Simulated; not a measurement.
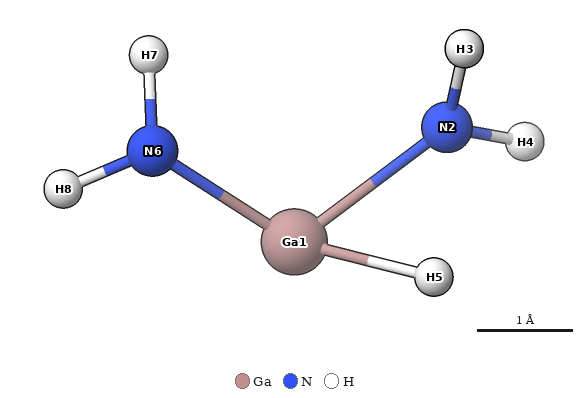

The starting structure (ball-and-stick view, seen on its broad side; atoms are numbered from 1 in the order of the input). Sticks mark near contacts. Bond lengths as drawn: Ga–H 1.67 Å, Ga–N 1.87 to 2.04 Å and H–N 1.03 to 1.04 Å.

Run report: GaN$_{2}$H$_{5}$, molecular dynamics (part 1 of 4)

GaN$_{2}$H$_{5}$, computed with RKS BLYP-D4/def2-SVP.

It belongs to a series of runs on one base structure; here: dynamics from the highest image of the converged band. Figures and captions count atoms from 1; the log counts them from 0 in places.

Input:
```yaml
crystal:
  periodic: [false, false, false]
  atoms:
    - { symbol: Ga, position_ang: [0.368172, 0.606143, -0.414446] }
    - { symbol: "N", position_ang: [0.891866, -0.108124, 1.419073] }
    - { symbol: H, position_ang: [0.563331, -0.888232, 2.018907] }
    - { symbol: H, position_ang: [1.577471, 0.448037, 1.951137] }
    - { symbol: H, position_ang: [1.794473, -0.110622, 0.066763] }
    - { symbol: "N", position_ang: [-1.346834, -0.058652, -0.756921] }
    - { symbol: H, position_ang: [-2.021624, -0.091505, 0.018222] }
    - { symbol: H, position_ang: [-1.835959, 0.202953, -1.620037] }
basis:
  gaussian: { orbitals: def2-SVP }
hamiltonian:
  xc: blyp
  dispersion: d4
md:
  timestep: 0.5
  n_steps: 200
  ensemble: nve
  temperature: 300.0
  initial_velocities: maxwell_boltzmann
  seed: 3231
```

Command:
```bash
dft run input.yaml --threads 2 --pin off --max-ram 3072MiB --backend cpu --events-out ev --progress --plain --runs-dir out
```

Log:
```
Engine: dft, aarch64-unknown-linux-gnu
Functional definition: BLYP
  parameter beta = 0.0042
  parameter a = 0.04918
  parameter b = 0.132
  parameter c = 0.2533
  parameter d = 0.349
  exchange = b88_x(beta = beta)
  correlation = lyp_c(a = a, b = b, c = c, d = d)
989 factors; their error is unknown
mean field evaluation 1: about -55408.7236 eV, gradient 1.0e2 eV
mean field evaluation 2: about -55282.6374 eV, gradient 2.1e2 eV
mean field evaluation 4: about -55425.7914 eV, gradient 3.6e1 eV
mean field evaluation 8: about -55429.8052 eV, gradient 5.5e-1 eV
mean field evaluation 16: about -55429.7567 eV, gradient 2.4e-4 eV
mean field -55429.75665894 eV, -2037.0059855776 hartree, gradient 4.5e-5 eV, S^2 0.000000; 0 other end points of the search recorded, 0 dependent functions left out
the calculation of the forces begins
reference -55429.75696489 eV, -2037.0059968210 hartree; 25, 25 occupied and 60, 60 virtual orbitals, 989 factors
md step     0: t =     0.00 fs  T =   300.0 K  F+E_penalty+E_count = -55430.01925829 eV  E_kin = 0.232668 eV  conserved = -55429.78659029 eV  (30 SCF iters)
these checks for a lower state are left out or cut short: starts, cluster_reference, orbital_swaps, neighbouring_geometries, increment
989 factors; their error is unknown
mean field -55429.74852253 eV, -2037.0056865702 hartree, gradient 1.6e-5 eV, S^2 0.000000; 0 other end points of the search recorded, 0 dependent functions left out
the calculation of the forces begins
reference -55429.74882933 eV, -2037.0056978446 hartree; 25, 25 occupied and 60, 60 virtual orbitals, 989 factors
md step     1: t =     0.50 fs  T =   289.6 K  F+E_penalty+E_count = -55430.01109633 eV  E_kin = 0.224628 eV  conserved = -55429.78646796 eV  (32 SCF iters, 3 dispersion substeps)
[... from here on the SCF iterations and repeated set-up lines of each step are left out, up to the last step ...]
md step     2: t =     1.00 fs  T =   262.3 K  F+E_penalty+E_count = -55429.98933312 eV  E_kin = 0.203415 eV  conserved = -55429.78591833 eV  (31 SCF iters, 3 dispersion substeps)
md step     3: t =     1.50 fs  T =   229.1 K  F+E_penalty+E_count = -55429.96280398 eV  E_kin = 0.177654 eV  conserved = -55429.78514973 eV  (31 SCF iters, 3 dispersion substeps)
md step     4: t =     2.00 fs  T =   204.9 K  F+E_penalty+E_count = -55429.94344936 eV  E_kin = 0.158878 eV  conserved = -55429.78457090 eV  (31 SCF iters, 3 dispersion substeps)
md step     5: t =     2.50 fs  T =   200.6 K  F+E_penalty+E_count = -55429.94013083 eV  E_kin = 0.155598 eV  conserved = -55429.78453276 eV  (32 SCF iters, 3 dispersion substeps)
md step     6: t =     3.00 fs  T =   217.1 K  F+E_penalty+E_count = -55429.95344663 eV  E_kin = 0.168398 eV  conserved = -55429.78504839 eV  (34 SCF iters, 3 dispersion substeps)
md step     7: t =     3.50 fs  T =   244.7 K  F+E_penalty+E_count = -55429.97553300 eV  E_kin = 0.189749 eV  conserved = -55429.78578394 eV  (33 SCF iters, 3 dispersion substeps)
md step     8: t =     4.00 fs  T =   269.0 K  F+E_penalty+E_count = -55429.99498697 eV  E_kin = 0.208658 eV  conserved = -55429.78632923 eV  (34 SCF iters, 3 dispersion substeps)
md step     9: t =     4.50 fs  T =   279.3 K  F+E_penalty+E_count = -55430.00305741 eV  E_kin = 0.216594 eV  conserved = -55429.78646364 eV  (34 SCF iters, 3 dispersion substeps)
md step    10: t =     5.00 fs  T =   272.0 K  F+E_penalty+E_count = -55429.99718349 eV  E_kin = 0.210973 eV  conserved = -55429.78621049 eV  (34 SCF iters, 3 dispersion substeps)
md step    11: t =     5.50 fs  T =   251.6 K  F+E_penalty+E_count = -55429.98087722 eV  E_kin = 0.195143 eV  conserved = -55429.78573406 eV  (34 SCF iters, 3 dispersion substeps)
md step    12: t =     6.00 fs  T =   227.1 K  F+E_penalty+E_count = -55429.96132920 eV  E_kin = 0.176109 eV  conserved = -55429.78521973 eV  (34 SCF iters, 3 dispersion substeps)
md step    13: t =     6.50 fs  T =   208.5 K  F+E_penalty+E_count = -55429.94652447 eV  E_kin = 0.161714 eV  conserved = -55429.78481032 eV  (34 SCF iters, 3 dispersion substeps)
md step    14: t =     7.00 fs  T =   204.1 K  F+E_penalty+E_count = -55429.94292132 eV  E_kin = 0.158329 eV  conserved = -55429.78459246 eV  (33 SCF iters, 3 dispersion substeps)
md step    15: t =     7.50 fs  T =   218.4 K  F+E_penalty+E_count = -55429.95399248 eV  E_kin = 0.169389 eV  conserved = -55429.78460377 eV  (31 SCF iters, 3 dispersion substeps)
md step    16: t =     8.00 fs  T =   251.1 K  F+E_penalty+E_count = -55429.97957458 eV  E_kin = 0.194734 eV  conserved = -55429.78484051 eV  (31 SCF iters, 3 dispersion substeps)
md step    17: t =     8.50 fs  T =   297.5 K  F+E_penalty+E_count = -55430.01594503 eV  E_kin = 0.230691 eV  conserved = -55429.78525368 eV  (31 SCF iters, 3 dispersion substeps)
md step    18: t =     9.00 fs  T =   349.3 K  F+E_penalty+E_count = -55430.05667123 eV  E_kin = 0.270932 eV  conserved = -55429.78573886 eV  (29 SCF iters, 3 dispersion substeps)
md step    19: t =     9.50 fs  T =   397.4 K  F+E_penalty+E_count = -55430.09435252 eV  E_kin = 0.308219 eV  conserved = -55429.78613355 eV  (31 SCF iters, 3 dispersion substeps)
md step    20: t =    10.00 fs  T =   434.5 K  F+E_penalty+E_count = -55430.12322851 eV  E_kin = 0.336982 eV  conserved = -55429.78624618 eV  (31 SCF iters, 3 dispersion substeps)
md step    21: t =    10.50 fs  T =   459.2 K  F+E_penalty+E_count = -55430.14210548 eV  E_kin = 0.356162 eV  conserved = -55429.78594362 eV  (31 SCF iters, 3 dispersion substeps)
md step    22: t =    11.00 fs  T =   478.3 K  F+E_penalty+E_count = -55430.15622247 eV  E_kin = 0.370945 eV  conserved = -55429.78527787 eV  (31 SCF iters, 3 dispersion substeps)
md step    23: t =    11.50 fs  T =   505.0 K  F+E_penalty+E_count = -55430.17622996 eV  E_kin = 0.391684 eV  conserved = -55429.78454607 eV  (31 SCF iters, 3 dispersion substeps)
md step    24: t =    12.00 fs  T =   553.7 K  F+E_penalty+E_count = -55430.21355398 eV  E_kin = 0.429393 eV  conserved = -55429.78416053 eV  (32 SCF iters, 3 dispersion substeps)
md step    25: t =    12.50 fs  T =   631.6 K  F+E_penalty+E_count = -55430.27422471 eV  E_kin = 0.489870 eV  conserved = -55429.78435459 eV  (31 SCF iters, 3 dispersion substeps)
md step    26: t =    13.00 fs  T =   735.5 K  F+E_penalty+E_count = -55430.35542033 eV  E_kin = 0.570420 eV  conserved = -55429.78500018 eV  (32 SCF iters, 3 dispersion substeps)
md step    27: t =    13.50 fs  T =   853.1 K  F+E_penalty+E_count = -55430.44736925 eV  E_kin = 0.661650 eV  conserved = -55429.78571971 eV  (32 SCF iters, 3 dispersion substeps)
md step    28: t =    14.00 fs  T =   970.6 K  F+E_penalty+E_count = -55430.53895691 eV  E_kin = 0.752777 eV  conserved = -55429.78618014 eV  (31 SCF iters, 3 dispersion substeps)
md step    29: t =    14.50 fs  T =  1078.7 K  F+E_penalty+E_count = -55430.62286222 eV  E_kin = 0.836595 eV  conserved = -55429.78626720 eV  (32 SCF iters, 3 dispersion substeps)
md step    30: t =    15.00 fs  T =  1175.2 K  F+E_penalty+E_count = -55430.69753150 eV  E_kin = 0.911469 eV  conserved = -55429.78606211 eV  (31 SCF iters, 3 dispersion substeps)
md step    31: t =    15.50 fs  T =  1264.1 K  F+E_penalty+E_count = -55430.76613857 eV  E_kin = 0.980410 eV  conserved = -55429.78572821 eV  (31 SCF iters, 3 dispersion substeps)
md step    32: t =    16.00 fs  T =  1352.2 K  F+E_penalty+E_count = -55430.83413468 eV  E_kin = 1.048715 eV  conserved = -55429.78541971 eV  (32 SCF iters, 3 dispersion substeps)
md step    33: t =    16.50 fs  T =  1446.1 K  F+E_penalty+E_count = -55430.90679859 eV  E_kin = 1.121552 eV  conserved = -55429.78524641 eV  (30 SCF iters, 3 dispersion substeps)
md step    34: t =    17.00 fs  T =  1550.1 K  F+E_penalty+E_count = -55430.98742415 eV  E_kin = 1.202157 eV  conserved = -55429.78526674 eV  (31 SCF iters, 3 dispersion substeps)
md step    35: t =    17.50 fs  T =  1664.3 K  F+E_penalty+E_count = -55431.07626951 eV  E_kin = 1.290767 eV  conserved = -55429.78550272 eV  (30 SCF iters, 3 dispersion substeps)
md step    36: t =    18.00 fs  T =  1784.8 K  F+E_penalty+E_count = -55431.17017718 eV  E_kin = 1.384241 eV  conserved = -55429.78593572 eV  (31 SCF iters, 3 dispersion substeps)
md step    37: t =    18.50 fs  T =  1903.6 K  F+E_penalty+E_count = -55431.26288836 eV  E_kin = 1.476390 eV  conserved = -55429.78649788 eV  (31 SCF iters, 3 dispersion substeps)
md step    38: t =    19.00 fs  T =  2010.3 K  F+E_penalty+E_count = -55431.34619012 eV  E_kin = 1.559133 eV  conserved = -55429.78705738 eV  (30 SCF iters, 3 dispersion substeps)
md step    39: t =    19.50 fs  T =  2094.8 K  F+E_penalty+E_count = -55431.41204518 eV  E_kin = 1.624616 eV  conserved = -55429.78742871 eV  (31 SCF iters, 3 dispersion substeps)
md step    40: t =    20.00 fs  T =  2150.8 K  F+E_penalty+E_count = -55431.45549504 eV  E_kin = 1.668071 eV  conserved = -55429.78742449 eV  (32 SCF iters, 3 dispersion substeps)
md step    41: t =    20.50 fs  T =  2179.7 K  F+E_penalty+E_count = -55431.47742768 eV  E_kin = 1.690454 eV  conserved = -55429.78697405 eV  (31 SCF iters, 3 dispersion substeps)
md step    42: t =    21.00 fs  T =  2190.9 K  F+E_penalty+E_count = -55431.48543426 eV  E_kin = 1.699192 eV  conserved = -55429.78624238 eV  (31 SCF iters, 3 dispersion substeps)
md step    43: t =    21.50 fs  T =  2199.0 K  F+E_penalty+E_count = -55431.49110527 eV  E_kin = 1.705492 eV  conserved = -55429.78561304 eV  (30 SCF iters, 3 dispersion substeps)
md step    44: t =    22.00 fs  T =  2216.1 K  F+E_penalty+E_count = -55431.50421193 eV  E_kin = 1.718756 eV  conserved = -55429.78545569 eV  (30 SCF iters, 3 dispersion substeps)
md step    45: t =    22.50 fs  T =  2245.4 K  F+E_penalty+E_count = -55431.52725091 eV  E_kin = 1.741412 eV  conserved = -55429.78583887 eV  (30 SCF iters, 3 dispersion substeps)
md step    46: t =    23.00 fs  T =  2279.6 K  F+E_penalty+E_count = -55431.55444477 eV  E_kin = 1.767959 eV  conserved = -55429.78648557 eV  (30 SCF iters, 3 dispersion substeps)
md step    47: t =    23.50 fs  T =  2306.5 K  F+E_penalty+E_count = -55431.57583486 eV  E_kin = 1.788823 eV  conserved = -55429.78701174 eV  (30 SCF iters, 3 dispersion substeps)
md step    48: t =    24.00 fs  T =  2315.6 K  F+E_penalty+E_count = -55431.58307997 eV  E_kin = 1.795895 eV  conserved = -55429.78718540 eV  (30 SCF iters, 3 dispersion substeps)
md step    49: t =    24.50 fs  T =  2303.0 K  F+E_penalty+E_count = -55431.57314806 eV  E_kin = 1.786150 eV  conserved = -55429.78699816 eV  (31 SCF iters, 3 dispersion substeps)
md step    50: t =    25.00 fs  T =  2272.0 K  F+E_penalty+E_count = -55431.54867638 eV  E_kin = 1.762096 eV  conserved = -55429.78658045 eV  (31 SCF iters, 3 dispersion substeps)
md step    51: t =    25.50 fs  T =  2230.6 K  F+E_penalty+E_count = -55431.51609359 eV  E_kin = 1.729999 eV  conserved = -55429.78609450 eV  (31 SCF iters, 3 dispersion substeps)
md step    52: t =    26.00 fs  T =  2188.6 K  F+E_penalty+E_count = -55431.48308358 eV  E_kin = 1.697406 eV  conserved = -55429.78567771 eV  (30 SCF iters, 3 dispersion substeps)
md step    53: t =    26.50 fs  T =  2154.5 K  F+E_penalty+E_count = -55431.45635339 eV  E_kin = 1.670929 eV  conserved = -55429.78542469 eV  (30 SCF iters, 3 dispersion substeps)
md step    54: t =    27.00 fs  T =  2133.5 K  F+E_penalty+E_count = -55431.44003741 eV  E_kin = 1.654646 eV  conserved = -55429.78539099 eV  (30 SCF iters, 3 dispersion substeps)
md step    55: t =    27.50 fs  T =  2126.4 K  F+E_penalty+E_count = -55431.43476178 eV  E_kin = 1.649170 eV  conserved = -55429.78559145 eV  (30 SCF iters, 3 dispersion substeps)
md step    56: t =    28.00 fs  T =  2129.3 K  F+E_penalty+E_count = -55431.43741620 eV  E_kin = 1.651426 eV  conserved = -55429.78599055 eV  (29 SCF iters, 3 dispersion substeps)
md step    57: t =    28.50 fs  T =  2134.3 K  F+E_penalty+E_count = -55431.44178299 eV  E_kin = 1.655296 eV  conserved = -55429.78648685 eV  (30 SCF iters, 3 dispersion substeps)
md step    58: t =    29.00 fs  T =  2131.8 K  F+E_penalty+E_count = -55431.44021911 eV  E_kin = 1.653309 eV  conserved = -55429.78691022 eV  (30 SCF iters, 3 dispersion substeps)
md step    59: t =    29.50 fs  T =  2113.7 K  F+E_penalty+E_count = -55431.42636238 eV  E_kin = 1.639304 eV  conserved = -55429.78705870 eV  (29 SCF iters, 3 dispersion substeps)
md step    60: t =    30.00 fs  T =  2077.7 K  F+E_penalty+E_count = -55431.39817308 eV  E_kin = 1.611367 eV  conserved = -55429.78680636 eV  (29 SCF iters, 3 dispersion substeps)
md step    61: t =    30.50 fs  T =  2028.8 K  F+E_penalty+E_count = -55431.35968631 eV  E_kin = 1.573455 eV  conserved = -55429.78623164 eV  (29 SCF iters, 3 dispersion substeps)
md step    62: t =    31.00 fs  T =  1977.9 K  F+E_penalty+E_count = -55431.31962831 eV  E_kin = 1.533979 eV  conserved = -55429.78564950 eV  (29 SCF iters, 3 dispersion substeps)
md step    63: t =    31.50 fs  T =  1935.6 K  F+E_penalty+E_count = -55431.28661698 eV  E_kin = 1.501184 eV  conserved = -55429.78543249 eV  (29 SCF iters, 3 dispersion substeps)
md step    64: t =    32.00 fs  T =  1905.7 K  F+E_penalty+E_count = -55431.26367146 eV  E_kin = 1.477947 eV  conserved = -55429.78572404 eV  (29 SCF iters, 3 dispersion substeps)
md step    65: t =    32.50 fs  T =  1882.2 K  F+E_penalty+E_count = -55431.24612595 eV  E_kin = 1.459795 eV  conserved = -55429.78633141 eV  (29 SCF iters, 3 dispersion substeps)
md step    66: t =    33.00 fs  T =  1853.6 K  F+E_penalty+E_count = -55431.22445158 eV  E_kin = 1.437543 eV  conserved = -55429.78690840 eV  (28 SCF iters, 3 dispersion substeps)
md step    67: t =    33.50 fs  T =  1808.0 K  F+E_penalty+E_count = -55431.18944652 eV  E_kin = 1.402241 eV  conserved = -55429.78720593 eV  (29 SCF iters, 3 dispersion substeps)
md step    68: t =    34.00 fs  T =  1739.3 K  F+E_penalty+E_count = -55431.13612944 eV  E_kin = 1.348959 eV  conserved = -55429.78716998 eV  (29 SCF iters, 3 dispersion substeps)
md step    69: t =    34.50 fs  T =  1647.7 K  F+E_penalty+E_count = -55431.06475738 eV  E_kin = 1.277876 eV  conserved = -55429.78688135 eV  (29 SCF iters, 3 dispersion substeps)
md step    70: t =    35.00 fs  T =  1538.5 K  F+E_penalty+E_count = -55430.97969057 eV  E_kin = 1.193229 eV  conserved = -55429.78646202 eV  (31 SCF iters, 3 dispersion substeps)
md step    71: t =    35.50 fs  T =  1420.2 K  F+E_penalty+E_count = -55430.88748538 eV  E_kin = 1.101465 eV  conserved = -55429.78602026 eV  (31 SCF iters, 3 dispersion substeps)
md step    72: t =    36.00 fs  T =  1301.6 K  F+E_penalty+E_count = -55430.79509710 eV  E_kin = 1.009453 eV  conserved = -55429.78564406 eV  (30 SCF iters, 3 dispersion substeps)
md step    73: t =    36.50 fs  T =  1190.2 K  F+E_penalty+E_count = -55430.70844238 eV  E_kin = 0.923051 eV  conserved = -55429.78539163 eV  (30 SCF iters, 3 dispersion substeps)
md step    74: t =    37.00 fs  T =  1091.0 K  F+E_penalty+E_count = -55430.63140083 eV  E_kin = 0.846104 eV  conserved = -55429.78529683 eV  (30 SCF iters, 3 dispersion substeps)
md step    75: t =    37.50 fs  T =  1005.6 K  F+E_penalty+E_count = -55430.56527690 eV  E_kin = 0.779917 eV  conserved = -55429.78535940 eV  (30 SCF iters, 3 dispersion substeps)
md step    76: t =    38.00 fs  T =   932.7 K  F+E_penalty+E_count = -55430.50889051 eV  E_kin = 0.723369 eV  conserved = -55429.78552200 eV  (31 SCF iters, 3 dispersion substeps)
md step    77: t =    38.50 fs  T =   868.9 K  F+E_penalty+E_count = -55430.45957693 eV  E_kin = 0.673915 eV  conserved = -55429.78566191 eV  (30 SCF iters, 3 dispersion substeps)
md step    78: t =    39.00 fs  T =   811.7 K  F+E_penalty+E_count = -55430.41514524 eV  E_kin = 0.629520 eV  conserved = -55429.78562511 eV  (30 SCF iters, 3 dispersion substeps)
md step    79: t =    39.50 fs  T =   761.9 K  F+E_penalty+E_count = -55430.37621312 eV  E_kin = 0.590897 eV  conserved = -55429.78531655 eV  (29 SCF iters, 3 dispersion substeps)
md step    80: t =    40.00 fs  T =   725.5 K  F+E_penalty+E_count = -55430.34751187 eV  E_kin = 0.562697 eV  conserved = -55429.78481471 eV  (29 SCF iters, 3 dispersion substeps)
md step    81: t =    40.50 fs  T =   711.9 K  F+E_penalty+E_count = -55430.33654429 eV  E_kin = 0.552152 eV  conserved = -55429.78439269 eV  (30 SCF iters, 3 dispersion substeps)
md step    82: t =    41.00 fs  T =   728.6 K  F+E_penalty+E_count = -55430.34945720 eV  E_kin = 0.565106 eV  conserved = -55429.78435125 eV  (29 SCF iters, 3 dispersion substeps)
md step    83: t =    41.50 fs  T =   776.0 K  F+E_penalty+E_count = -55430.38663969 eV  E_kin = 0.601865 eV  conserved = -55429.78477433 eV  (29 SCF iters, 3 dispersion substeps)
md step    84: t =    42.00 fs  T =   845.9 K  F+E_penalty+E_count = -55430.44153186 eV  E_kin = 0.656071 eV  conserved = -55429.78546065 eV  (29 SCF iters, 3 dispersion substeps)
md step    85: t =    42.50 fs  T =   925.2 K  F+E_penalty+E_count = -55430.50361033 eV  E_kin = 0.717512 eV  conserved = -55429.78609791 eV  (29 SCF iters, 3 dispersion substeps)
md step    86: t =    43.00 fs  T =  1001.3 K  F+E_penalty+E_count = -55430.56306974 eV  E_kin = 0.776590 eV  conserved = -55429.78648015 eV  (31 SCF iters, 3 dispersion substeps)
md step    87: t =    43.50 fs  T =  1066.9 K  F+E_penalty+E_count = -55430.61404518 eV  E_kin = 0.827472 eV  conserved = -55429.78657294 eV  (31 SCF iters, 3 dispersion substeps)
md step    88: t =    44.00 fs  T =  1120.2 K  F+E_penalty+E_count = -55430.65527204 eV  E_kin = 0.868821 eV  conserved = -55429.78645106 eV  (29 SCF iters, 3 dispersion substeps)
md step    89: t =    44.50 fs  T =  1164.1 K  F+E_penalty+E_count = -55430.68901223 eV  E_kin = 0.902802 eV  conserved = -55429.78621063 eV  (30 SCF iters, 3 dispersion substeps)
md step    90: t =    45.00 fs  T =  1203.7 K  F+E_penalty+E_count = -55430.71948858 eV  E_kin = 0.933551 eV  conserved = -55429.78593784 eV  (30 SCF iters, 3 dispersion substeps)
md step    91: t =    45.50 fs  T =  1245.2 K  F+E_penalty+E_count = -55430.75143686 eV  E_kin = 0.965732 eV  conserved = -55429.78570452 eV  (31 SCF iters, 3 dispersion substeps)
md step    92: t =    46.00 fs  T =  1293.7 K  F+E_penalty+E_count = -55430.78888108 eV  E_kin = 1.003308 eV  conserved = -55429.78557259 eV  (30 SCF iters, 3 dispersion substeps)
md step    93: t =    46.50 fs  T =  1352.0 K  F+E_penalty+E_count = -55430.83410865 eV  E_kin = 1.048523 eV  conserved = -55429.78558592 eV  (31 SCF iters, 3 dispersion substeps)
md step    94: t =    47.00 fs  T =  1419.9 K  F+E_penalty+E_count = -55430.88697613 eV  E_kin = 1.101224 eV  conserved = -55429.78575226 eV  (29 SCF iters, 3 dispersion substeps)
md step    95: t =    47.50 fs  T =  1494.1 K  F+E_penalty+E_count = -55430.94481865 eV  E_kin = 1.158795 eV  conserved = -55429.78602374 eV  (30 SCF iters, 3 dispersion substeps)
md step    96: t =    48.00 fs  T =  1569.1 K  F+E_penalty+E_count = -55431.00323299 eV  E_kin = 1.216939 eV  conserved = -55429.78629382 eV  (31 SCF iters, 3 dispersion substeps)
md step    97: t =    48.50 fs  T =  1639.2 K  F+E_penalty+E_count = -55431.05774267 eV  E_kin = 1.271314 eV  conserved = -55429.78642874 eV  (30 SCF iters, 3 dispersion substeps)
md step    98: t =    49.00 fs  T =  1701.3 K  F+E_penalty+E_count = -55431.10582156 eV  E_kin = 1.319481 eV  conserved = -55429.78634073 eV  (29 SCF iters, 3 dispersion substeps)
md step    99: t =    49.50 fs  T =  1756.3 K  F+E_penalty+E_count = -55431.14816801 eV  E_kin = 1.362098 eV  conserved = -55429.78607022 eV  (29 SCF iters, 3 dispersion substeps)
md step   100: t =    50.00 fs  T =  1808.1 K  F+E_penalty+E_count = -55431.18809056 eV  E_kin = 1.402299 eV  conserved = -55429.78579136 eV  (29 SCF iters, 3 dispersion substeps)
```

Cost: the BLYP-D4/def2-SVP dynamics run behind this (8 atoms in its input) took 4.2 min of wall time on 2 threads of Arm Neoverse V1, with a peak memory of 0.12 GiB. The host was shared, and the program was a development build.
